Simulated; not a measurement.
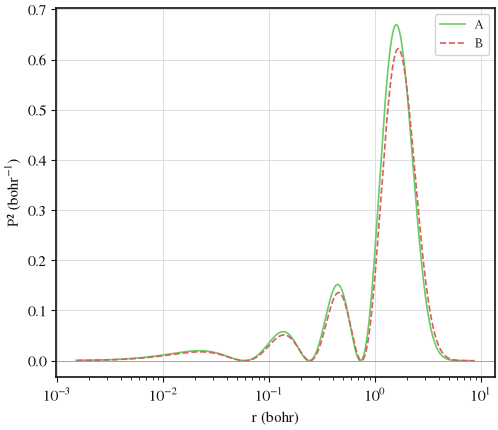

Two nuclei with the same 32 electrons, [Ar] 3d10 4s2 4p2 (4p1/2: 2), were computed: As⁺; Z = 32.5 with 32 electrons. Theory: Dirac Kohn-Sham, PBE, spin-unpolarised, spherical densities, point nucleus (computed with the in-house radial solver).

The plot shows P² of the 4s orbital in both runs (large components where relativistic).

Which curve belongs to which run?

A is As⁺ (⟨r⟩ = 1.88 bohr, eigenvalue −23.2 eV); B is Z = 32.5 with 32 electrons (⟨r⟩ = 1.99 bohr, eigenvalue −17.1 eV). The larger nuclear charge pulls the orbital in.

Timing: two timed runs behind this needed 0.12 s of wall time each, on one thread (processor not recorded).
